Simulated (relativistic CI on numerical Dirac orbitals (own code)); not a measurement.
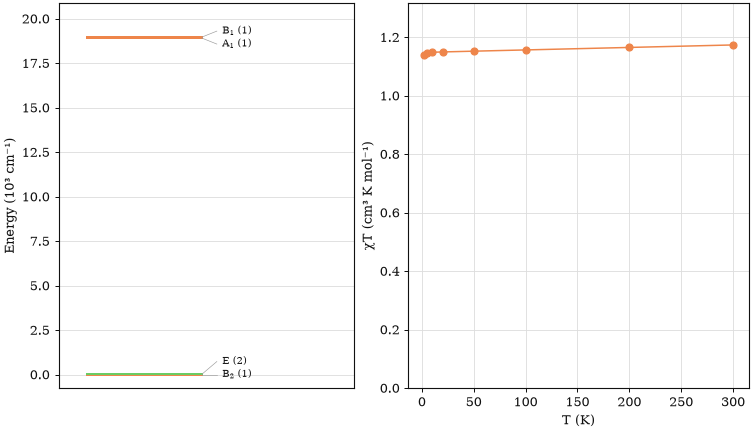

Cu³⁺ (3d⁸) in a field of D4h symmetry with 10Dq = 24,800, Ds = −270, Dt = 60 cm⁻¹. Labels give the double-group representation and, in brackets, the degeneracy; the lowest 4 of 35 levels are drawn. Computed by relativistic configuration interaction, KLI exchange-only orbitals, Breit term, model QED, valence Slater integrals scaled by 0.85 (radial Dirac CI code). One open-shell configuration in a parametric field without covalency; powder susceptibility by Van Vleck's formula.

**What does the figure show?**

The free ion's lowest level is ³F₄. The ground level is B₂, a singlet, with total spin S = 1.00 (from expectation values). The next level lies at 0.49 cm⁻¹ (E). The field lowers the ground state by 28,100 cm⁻¹ against the free ion. χT is 1.14 cm³ K mol⁻¹ at 2 K, 1.15 at 50 K and 1.17 at 300 K, an effective moment of 3.06 μB at room temperature.
